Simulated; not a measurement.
# Single-point calculation of ZrTiS$_{3}$

- system: ZrTiS$_{3}$ (P4/mmm, 5 atoms in the cell)
- method: DFT PBE, scalar-relativistic, plane waves, PAW, spin-polarised

The structure was made by a generator, so it may or may not be a known phase.

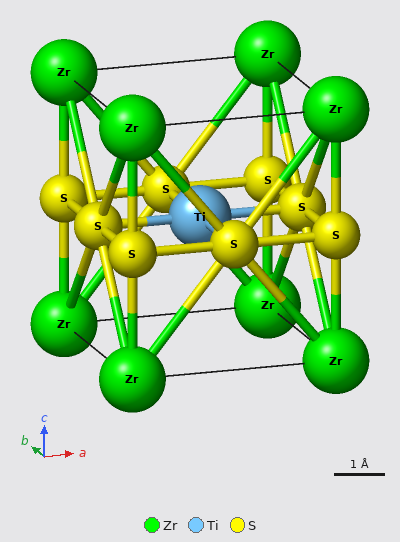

**Figure 1.** The input geometry (ball-and-stick view of the cell of the calculation, seen slightly off an axis).

Input:
```yaml
crystal:
  lattice:
    - [4.34062844, 0.0, 0.0]
    - [0.0, 4.34062844, 0.0]
    - [0.0, 0.0, 5.28160057]
  atoms:
    - { symbol: Zr, position: [0.0, 0.0, 0.0] }
    - { symbol: Ti, position: [0.5, 0.5, 0.5], spin: 1.0 }
    - { symbol: S, position: [0.0, 0.5, 0.5] }
    - { symbol: S, position: [0.5, 0.0, 0.5] }
    - { symbol: S, position: [0.0, 0.0, 0.5] }
basis:
  ecutwfc: 420
kpoints:
  mp_grid: { grid: [4, 4, 4] }
hamiltonian:
  xc: pbe
scf:
  occupations: { method: gaussian, width: 0.1 }
  lower_state_search: "off"
output:
  forces: true
  stress: true
  eigenvalues: true
  populations: true
magnetization:
  spin_polarized: true
```

Command:
```bash
dft run input.yaml --threads 1 --pin off --max-ram 2560MiB --backend cpu --events-out ev --progress --plain --runs-dir out
```

What the program printed:
```
Engine: dft, x86_64-unknown-linux-gnu
Pseudopotentials: kind: paw
Pseudopotential: Zr, paw, valence charge 12, recommended cutoff 420 eV (normal), Zr.paw
Pseudopotential: Ti, paw, valence charge 12, recommended cutoff 420 eV (normal), Ti.paw
Pseudopotential: S, paw, valence charge 6, recommended cutoff 420 eV (normal), S.paw
Functional definition: PBE
  parameter kappa = 0.804
  parameter beta = 0.06672455060314922
  exchange = pbe_x(kappa = kappa, mu = beta*pi^2/3)
  correlation = pbe_c(beta = beta)
Crystal: 5 atoms, lattice volume = 99.511 Å³
Basis set: ecut = 420 eV, 1929 PW (Γ), exchange–correlation on 60×60×72 points (8 copies of the dense FFT grid, shifted against one another)
Bands: 27, of which v1, the nominal top of the filled ones, is band 21 counted from 1 (20 counted from 0)
Symmetry: 16 space group operations
Space group: P4/mmm (ITA 123), of the structure as read, at distance tolerance 4.6e-5 Å
Magnetic group: BNS 123.339 (UNI 999), of the structure as read, at distance tolerance 4.6e-5 Å
k-points: 18 of 64
Non-local potential: Zr, projectors of the file, l = 0: 3, l = 1: 2, l = 2: 2, l = 3: 2
Non-local potential: Ti, projectors of the file, l = 0: 3, l = 1: 2, l = 2: 3, l = 3: 1
Non-local potential: S, projectors of the file, l = 0: 2, l = 1: 2, l = 2: 2
PAW form: soft (Blöchl's): semilocal exchange-correlation on the pseudo side does not see the compensation charge
PAW one-centre angular grid: Zr, 590 points (default); XC on 64 Gauss nodes
PAW one-centre angular grid: Ti, 590 points (default); XC on 64 Gauss nodes
PAW one-centre angular grid: S, 110 points (default); XC on 64 Gauss nodes
Initial density: superposition of atomic densities (chi_scale 0.1, normalization cell, long waves kept (reshape's long-wave potential 0.03 eV rms))
Starting moments: Σ|m| = 1 μB on 1 of 5 sites
Initial wavefunctions: pseudopotential atomic-orbital guess
Functional: x = pbe(κ = 0.804, μ = 0.2195149727645171), c = pbe(β = 0.06672455060314922)
SCF iter   1: F=—  HF=-9389.110730 eV  |F-HF|=—  |Δ(HF+E_count)|=         —  Δρ=6.48e-2 (↑5.30e-2 ↓6.48e-2)  dr2=2.72e1  dr2_m=7.05e-2  M=0.643 μB ∫|m|=0.985 μB  β_m=0.30  ethr=3.10e-3  ⟨swp⟩=5.1  Hψ=4188  notcnv=0
preconditioner: auto → Kerker (q_TF=auto, 2.363 Å⁻¹)  [metal: Δε(μ)=0.032 eV  Ē_g=6.799 eV  σ=0.100 eV  W_gap=0.18  n_scr=18 (ndim 8)  ℏωp=19.0 eV  f_vac=0.000  D(μ)=4.29/eV (n_scr^D=36)]
spin=Collinear: Kerker preconditioning applied to the charge; magnetization (m = ρ↑ − ρ↓) channel mixes plain (no charge-response kernel on spin).
SCF iter   2: F=—  HF=-9387.630979 eV  |F-HF|=—  |Δ(HF+E_count)|=    1.48e0  Δρ=5.41e-2 (↑5.41e-2 ↓2.95e-2)  dr2=1.36e1  dr2_m=3.76e-1  M=0.141 μB ∫|m|=0.353 μB  β_m=0.30  ethr=3.10e-3  ⟨swp⟩=3.1  Hψ=2340  notcnv=0  defer=22
SCF iter   3: F=—  HF=-9386.688766 eV  |F-HF|=—  |Δ(HF+E_count)|=   9.42e-1  Δρ=1.75e-2 (↑1.75e-2 ↓1.75e-2)  dr2=9.91e-1  dr2_m=1.11e-1  M=0.275 μB ∫|m|=0.505 μB  β_m=0.30  ethr=3.10e-3  ⟨swp⟩=3.1  Hψ=1750  notcnv=0  defer=17
SCF iter   4: F=—  HF=-9386.501235 eV  |F-HF|=—  |Δ(HF+E_count)|=   1.88e-1  Δρ=1.42e-2 (↑9.26e-3 ↓1.42e-2)  dr2=5.70e-1  dr2_m=6.85e-2  M=0.237 μB ∫|m|=0.452 μB  β_m=0.30  ethr=2.36e-3  ⟨swp⟩=2.3  Hψ=1405  notcnv=0  defer=19
SCF iter   5: F=—  HF=-9386.444281 eV  |F-HF|=—  |Δ(HF+E_count)|=   5.70e-2  Δρ=1.17e-2 (↑1.17e-2 ↓4.05e-3)  dr2=1.49e-1  dr2_m=5.04e-2  M=0.195 μB ∫|m|=0.393 μB  β_m=0.30  ethr=1.36e-3  ⟨swp⟩=2.5  Hψ=1734  notcnv=0  defer=26
SCF iter   6: F=—  HF=-9386.436852 eV  |F-HF|=—  |Δ(HF+E_count)|=   7.43e-3  Δρ=7.03e-3 (↑7.03e-3 ↓4.93e-3)  dr2=2.06e-2  dr2_m=3.11e-2  M=0.151 μB ∫|m|=0.370 μB  β_m=0.30  ethr=3.55e-4  ⟨swp⟩=2.0  Hψ=1322  notcnv=0  defer=28
SCF iter   7: F=—  HF=-9386.443117 eV  |F-HF|=—  |Δ(HF+E_count)|=   6.27e-3  Δρ=6.65e-3 (↑2.76e-3 ↓6.65e-3)  dr2=2.94e-2  dr2_m=1.94e-2  M=0.110 μB ∫|m|=0.357 μB  β_m=0.30  ethr=4.91e-5  ⟨swp⟩=2.3  Hψ=1735  notcnv=0  defer=28
SCF iter   8: F=—  HF=-9386.443310 eV  |F-HF|=—  |Δ(HF+E_count)|=   1.93e-4  Δρ=4.75e-3 (↑2.98e-3 ↓4.75e-3)  dr2=7.02e-3  dr2_m=1.34e-2  M=0.077 μB ∫|m|=0.336 μB  β_m=0.30  ethr=4.91e-5  ⟨swp⟩=2.0  Hψ=1205  notcnv=0  defer=28
Mixer restart at iter 8: flushing history
spin-set hold released at iteration 8 (site moments contracting): the magnetisation degrees of freedom join the quasi-Newton model from the next iteration; the mixer history was flushed
SCF iter   9: F=—  HF=-9386.445247 eV  |F-HF|=—  |Δ(HF+E_count)|=   1.94e-3  Δρ=3.38e-3 (↑3.38e-3 ↓3.09e-3)  dr2=1.70e-3  dr2_m=9.39e-3  M=0.045 μB ∫|m|=0.322 μB  β_m=0.65  ethr=1.67e-5  ⟨swp⟩=1.9  Hψ=1093  notcnv=0  defer=28
SCF iter  10: F=—  HF=-9386.448847 eV  |F-HF|=—  |Δ(HF+E_count)|=   3.60e-3  Δρ=2.56e-3 (↑1.49e-3 ↓2.56e-3)  dr2=4.67e-3  dr2_m=3.57e-3  M=-0.016 μB ∫|m|=0.307 μB  β_m=0.82  ethr=4.04e-6  ⟨swp⟩=2.1  Hψ=1445  notcnv=0  defer=28
SCF iter  11: F=—  HF=-9386.452885 eV  |F-HF|=—  |Δ(HF+E_count)|=   4.04e-3  Δρ=1.07e-3 (↑9.05e-4 ↓1.07e-3)  dr2=2.83e-4  dr2_m=8.71e-4  M=-0.181 μB ∫|m|=0.320 μB  β_m=0.91  ethr=4.04e-6  ⟨swp⟩=2.1  Hψ=1544  notcnv=0  defer=28
SCF iter  12: F=—  HF=-9386.456332 eV  |F-HF|=—  |Δ(HF+E_count)|=   3.45e-3  Δρ=1.48e-3 (↑1.27e-3 ↓1.48e-3)  dr2=6.59e-4  dr2_m=1.67e-3  M=-0.332 μB ∫|m|=0.415 μB  β_m=0.96  ethr=6.75e-7  ⟨swp⟩=2.3  Hψ=1743  notcnv=0  defer=28
SCF iter  13: F=—  HF=-9386.455066 eV  |F-HF|=—  |Δ(HF+E_count)|=   1.27e-3  Δρ=1.32e-3 (↑1.15e-3 ↓1.32e-3)  dr2=5.74e-4  dr2_m=1.34e-3  M=-0.282 μB ∫|m|=0.380 μB  β_m=0.74  ethr=6.75e-7  ⟨swp⟩=2.0  Hψ=1425  notcnv=0  defer=27
SCF iter  14: F=—  HF=-9386.452288 eV  |F-HF|=—  |Δ(HF+E_count)|=   2.78e-3  Δρ=7.38e-4 (↑5.57e-4 ↓7.38e-4)  dr2=1.66e-4  dr2_m=3.71e-4  M=-0.135 μB ∫|m|=0.213 μB  β_m=0.99  ethr=6.75e-7  ⟨swp⟩=2.7  Hψ=1740  notcnv=0  defer=27
SCF iter  15: F=—  HF=-9386.451438 eV  |F-HF|=—  |Δ(HF+E_count)|=   8.50e-4  Δρ=2.83e-4 (↑2.15e-4 ↓2.83e-4)  dr2=1.63e-4  dr2_m=3.83e-5  M=-0.015 μB ∫|m|=0.048 μB  β_m=0.99  ethr=3.94e-7  ⟨swp⟩=2.8  Hψ=1820  notcnv=0  defer=27
SCF iter  16: F=—  HF=-9386.451504 eV  |F-HF|=—  |Δ(HF+E_count)|=   6.54e-5  Δρ=1.24e-4 (↑1.02e-4 ↓1.24e-4)  dr2=2.46e-5  dr2_m=9.94e-6  M=-0.009 μB ∫|m|=0.027 μB  β_m=1.00  ethr=3.88e-7  ⟨swp⟩=2.0  Hψ=1589  notcnv=0  defer=26
SCF iter  17: F=—  HF=-9386.451464 eV  |F-HF|=—  |Δ(HF+E_count)|=   4.02e-5  Δρ=6.89e-5 (↑5.91e-5 ↓6.89e-5)  dr2=4.33e-6  dr2_m=3.08e-6  M=0.004 μB ∫|m|=0.009 μB  β_m=1.00  ethr=5.86e-8  ⟨swp⟩=2.0  Hψ=1631  notcnv=0  defer=26
SCF iter  18: F=—  HF=-9386.451475 eV  |F-HF|=—  |Δ(HF+E_count)|=   1.11e-5  Δρ=1.81e-5 (↑1.80e-5 ↓1.81e-5)  dr2=1.22e-7  dr2_m=2.84e-7  M=-0.004 μB ∫|m|=0.005 μB  β_m=1.00  ethr=1.03e-8  ⟨swp⟩=2.5  Hψ=1737  notcnv=0  defer=26
SCF iter  19: F=—  HF=-9386.451475 eV  |F-HF|=—  |Δ(HF+E_count)|=   2.26e-7  Δρ=1.00e-5 (↑7.02e-6 ↓1.00e-5)  dr2=2.88e-7  dr2_m=4.37e-8  M=-0.002 μB ∫|m|=0.002 μB  β_m=1.00  ethr=2.38e-10  ⟨swp⟩=8.6  Hψ=4722  notcnv=0
iter 20 did not close the SCF: its close was put off for a magnetic moment that had not settled (scf_convergence_deferred on its scf_iter line)
SCF iter  20: F=-9386.451475 eV  HF=-9386.451475 eV  |F-HF|=4.86e-8  |Δ(HF+E_count)|=   2.10e-8  Δρ=3.61e-6 (↑3.21e-6 ↓3.61e-6)  dr2=6.47e-8  dr2_m=4.78e-9  M=-0.000 μB ∫|m|=0.000 μB  β_m=0.98  ethr=2.38e-10  ⟨swp⟩=2.3  Hψ=3576  notcnv=0
iter 21 did not close the SCF: its close was put off for a magnetic moment that had not settled (scf_convergence_deferred on its scf_iter line)
SCF iter  21: F=-9386.451475 eV  HF=-9386.451475 eV  |F-HF|=2.78e-8  |Δ(HF+E_count)|=   8.63e-8  Δρ=4.94e-6 (↑4.57e-6 ↓4.94e-6)  dr2=3.63e-9  dr2_m=2.03e-8  M=0.001 μB ∫|m|=0.001 μB  β_m=0.99  ethr=1.54e-10  ⟨swp⟩=2.6  Hψ=3751  notcnv=0
iter 22 did not close the SCF: its close was put off for a magnetic moment that had not settled (scf_convergence_deferred on its scf_iter line)
SCF iter  22: F=-9386.451475 eV  HF=-9386.451475 eV  |F-HF|=2.49e-9  |Δ(HF+E_count)|=   6.04e-8  Δρ=1.71e-6 (↑1.33e-6 ↓1.71e-6)  dr2=7.07e-10  dr2_m=2.08e-9  M=0.000 μB ∫|m|=0.000 μB  β_m=1.00  ethr=8.65e-12  ⟨swp⟩=1.0  Hψ=2909  notcnv=0
iter 23 did not close the SCF: its close was put off for a magnetic moment that had not settled (scf_convergence_deferred on its scf_iter line)
SCF iter  23: F=-9386.451475 eV  HF=-9386.451475 eV  |F-HF|=3.18e-10  |Δ(HF+E_count)|=   5.95e-9  Δρ=5.85e-7 (↑5.23e-7 ↓5.85e-7)  dr2=8.31e-11  dr2_m=2.70e-10  M=0.000 μB ∫|m|=0.000 μB  β_m=1.00  ethr=1.68e-12  ⟨swp⟩=1.0  Hψ=2852  notcnv=0
SCF iter  24: F=-9386.451475 eV  HF=-9386.451475 eV  |F-HF|=4.73e-11  |Δ(HF+E_count)|=  8.00e-10  Δρ=1.61e-7 (↑1.61e-7 ↓9.10e-8)  dr2=7.20e-11  dr2_m=9.28e-12  M=0.000 μB ∫|m|=0.000 μB  ethr=1.00e-12  ⟨swp⟩=1.0  Hψ=2799  notcnv=0
WARN: the starting moments were not kept: the SCF closed with an absolute magnetisation of 2.5e-5 μB, where they sum to 1 μB in size (1 site). That is at most 0.1 of that sum. Measured as dr2_m measures the in/out step, that magnetisation stands 6.3e-11 eV from none, at or under the dr2_threshold of 1.0e-7 eV: it is no larger than a step whose dr2_m would equal this threshold. The system may hold no moment; this SCF shows only that its start led to no more than that. To try another start: raise the starting moments (crystal.atoms[].spin, magnetization.per_species, magnetization.initial_magnetization, or on a non-collinear deck that types none of these the spinor_matrix: blocks that start its atoms; where the total moment is fixed, keep their sum and leave initial_magnetization as it is; typed ones take the place of any that the run laid by itself, positive ones on a crystal's lanthanoids without a Hubbard term where scf.initial_density.shell_occupations: [] is typed) or, if the notice of its spin-set hold's release reads "site moments contracting" or "site moments show no strong build", lengthen the hold (scf.mixing.spin_hold: { on: { confirm: 4 } }). Each may lead to a state that holds a moment. A second SCF, from the converged charge density, with the starting moments and any scf.initial_density.shell_occupations laid on it anew, would have followed, and was not run: the deck does not ask for one (magnetization.retry_lost_moments is false, the default). To let it run, set magnetization.retry_lost_moments: true and run the deck again, where that key's refused combinations let it; where memory then withholds it, that run's warning says so.
The SCF converged. Along the directions that its mixing steps explored, a Ritz value of the dielectric operator 1 − χ₀K read negative at each of the last 4 readings (its real part and the size of its imaginary part sum to between -0.44 and -0.42).
SCF 1 converged in 24 iterations: F = -9386.451475 eV  dr2 = 7.20e-11
  greatest PAW one-centre occupation: 0.999 electrons in one spin orbital (limit 2), on the Ti atom at site 1 (counted from 0), in its partial waves of l = 0
```

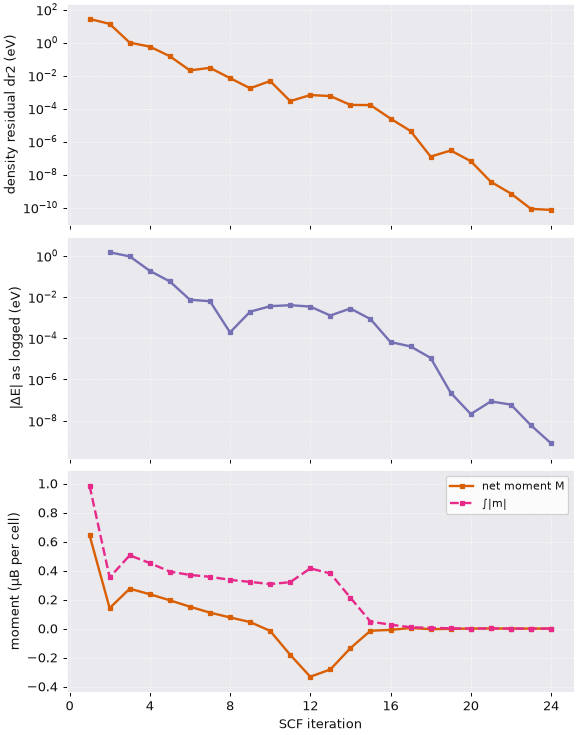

**Figure 2.** Convergence of the self-consistent field: density residual dr2, size of the energy change and magnetic moment against the SCF iteration. The residual falls unevenly and jumps up by a factor of two or more 3 times on the way down. The net moment goes from 0.6 to 0.0 μB per cell, and ∫|m| falls to zero.

```
No search for a lower state was made along the close's negative reading: the deck asks for none (scf.lower_state_search: off) (following: asked_to_warn; scf.lower_state_search in the input reference).
SCF converged after 24 iterations
Magnetization: 0.0000 μB (21.0000 up, 21.0000 down)
Absolute magnetization: 0.0000 μB (∫|ρ↑−ρ↓|, with the PAW one-centre terms)
Spin contamination: 0.0000 ħ² per cell (⟨S²⟩ above its minimum at these occupations)
Per-site moments (μB) at R_I (Å): [(1.0574394418219641e-5, 1.0893301175625), (1.743131018399839e-6, 0.8952546157500001), (-3.4306759473189125e-10, 0.8952546157500001), (-3.430677025642336e-10, 0.8952546157500001), (9.808986510343307e-8, 0.8952546157500001)]
Free energy (F): -9386.451475 eV
Harris-Foulkes:  -9386.451475 eV  (|F-HF|=4.73e-11)
Internal energy: -9386.421674 eV  (E = F + TS)
E sigma→0 (E₀):  -9386.436575 eV
Entropy (-TS):   -0.029801 eV (-5.960 meV/atom)
Fermi energy:    10.409349 eV
--- Per-component energies (eV) ---
  E_band       = -321.980364
  E_kinetic    = 948.142588
  E_local      = -2614.938226  (includes V_loc(G=0)·N_el)
  E_nonlocal   = 178.112721
  E_hartree    = 1009.708142
  E_xc         = -556.362027
  E_vxc        = -583.350962  (∫ρ·V_xc dr)
  E_paw        = -5804.936807  (= ΣΔE_a)
  E_vpaw       = -269.363293  (= ΣTr[D̂ρ^β])
  E_aug_tail   = 0.000163  (compensation charges beyond the density's cutoff)
  E_ewald      = -2546.148228
  E_smearing   = -0.029801  (= −TS)
  E_closure    = -0.000000  (closes the sum)
  Σ components = -9386.451475   (vs F -9386.451475, Δ=0.00e0)
--- Forces (eV/Å), atoms counted from 1 ---
  atom   1  Zr    -0.00000000     0.00000000     0.00000000
  atom   2  Ti     0.00000000    -0.00000000     0.00000000
  atom   3  S      0.00000000     0.00000000     0.00000000
  atom   4  S      0.00000000     0.00000000     0.00000000
  atom   5  S      0.00000000    -0.00000000     0.00000000
  max |Σ_I F_I| component: 6.11e-30 eV/Å
--- Stress (GPa, compression-positive) ---
       36.514137       0.000000       0.000000
        0.000000      36.514137       0.000000
        0.000000       0.000000     -11.437570
  P = ⅓ Tr σ = 20.5302 GPa (205.302 kbar)
--- Band table (eV; the first three rows and the last of 36) ---
  k-point 0 ↑: bands = ["-46.3908", "-40.0302", "-22.9222", "-22.9222", "-22.6436", "-18.1203", "-17.9534", "-17.9534", "-8.5036", "-3.8279", "-0.0034", "0.4888", "0.4888", "3.0975", "7.2438", "7.5173", "7.5173", "7.7932", "8.5710", "9.2116", "9.2116", "9.2136", "9.9684", "11.0801", "11.3595", "11.3595", "11.5236"]
  k-point 1 ↑: bands = ["-46.3908", "-40.0302", "-22.9222", "-22.9222", "-22.6436", "-18.1299", "-17.9532", "-17.9532", "-8.4328", "-3.8224", "0.0807", "0.4554", "0.4554", "2.5778", "6.9532", "7.5262", "7.5262", "7.6553", "8.6058", "9.2506", "9.5574", "9.5574", "10.5260", "11.3169", "11.3169", "11.4504", "11.8307"]
  k-point 2 ↑: bands = ["-46.3908", "-40.0301", "-22.9222", "-22.9222", "-22.6437", "-18.1395", "-17.9530", "-17.9530", "-8.3603", "-3.8169", "0.1838", "0.4227", "0.4227", "2.1178", "6.7238", "7.1481", "7.5356", "7.5356", "8.6422", "9.9728", "9.9728", "10.7086", "11.1079", "11.1763", "11.2903", "11.2903", "11.3761"]
  k-point 17 ↓: bands = ["-46.3891", "-40.0289", "-22.9543", "-22.9543", "-22.6419", "-18.1332", "-17.9690", "-17.9690", "-6.2946", "-4.8296", "-4.8296", "2.7947", "3.6730", "4.9851", "5.0858", "5.0858", "6.7563", "8.1450", "8.1450", "8.3599", "9.2697", "10.8082", "10.8082", "11.4348", "11.7259", "12.1752", "12.8437"]
--- Löwdin populations: 5 sites ---
  site symbol       q [e]    m [muB]
     0     Zr     11.6384     0.0000
     1     Ti     11.8114     0.0000
     2      S      6.0428    -0.0000
     3      S      6.0428    -0.0000
     4      S      5.7835    -0.0000
  spilling = 0.016217 (of n_electrons = 42.000000)
```

File populations.tsv:
```
# site	symbol	l	j	q_up	q_dn
# orbitals = lowdin
# n_electrons = 42.000000
# spilling = 0.016217
0	Zr	0_4S	-	0.994233	0.994233
0	Zr	0_5S	-	0.350847	0.350845
0	Zr	1_4P	-	2.997480	2.997480
0	Zr	2_4D	-	1.476639	1.476620
1	Ti	0_3S	-	0.964991	0.964991
1	Ti	0_4S	-	0.332211	0.332211
1	Ti	1_3P	-	2.993798	2.993798
1	Ti	2_3D	-	1.614708	1.614705
2	S	0_3S	-	0.854645	0.854645
2	S	1_3P	-	2.166749	2.166750
3	S	0_3S	-	0.854645	0.854645
3	S	1_3P	-	2.166749	2.166750
4	S	0_3S	-	0.865758	0.865758
4	S	1_3P	-	2.026011	2.026011
```

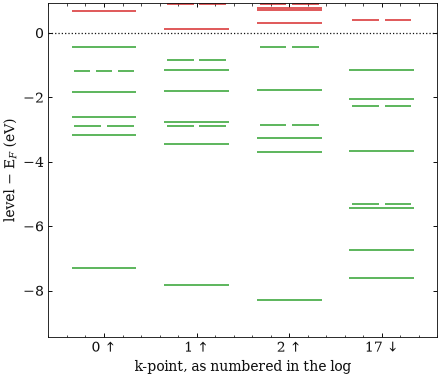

**Figure 3.** Kohn–Sham levels near the Fermi level (dotted) at the few k-points that the log prints; levels within 0.02 eV of each other stand side by side. The system is metallic on the full mesh.

Results in brief:

- outcome: converged
- space group (tolerance 0.01 Å): P4/mmm (123)
- electrons treated: 42
- free energy: −9386.4515 eV
- Fermi energy: 10.409 eV
- gap on the k-point mesh: none (metallic)
- net moment of the cell: 0.00 μB
- integrated absolute moment: 0.00 μB
- pressure: 20.53 GPa
- largest force (length of the vector): under 0.001 eV/Å
- hardware: 1 thread of AMD EPYC (Zen 5), 64 GiB of memory available, shared host
- wall time: 4.2 s
- peak memory: 0.48 GiB

The electronic state found may not be the lowest one. Warnings of the run: a screening estimate came out negative during mixing; some starting moments were not kept.
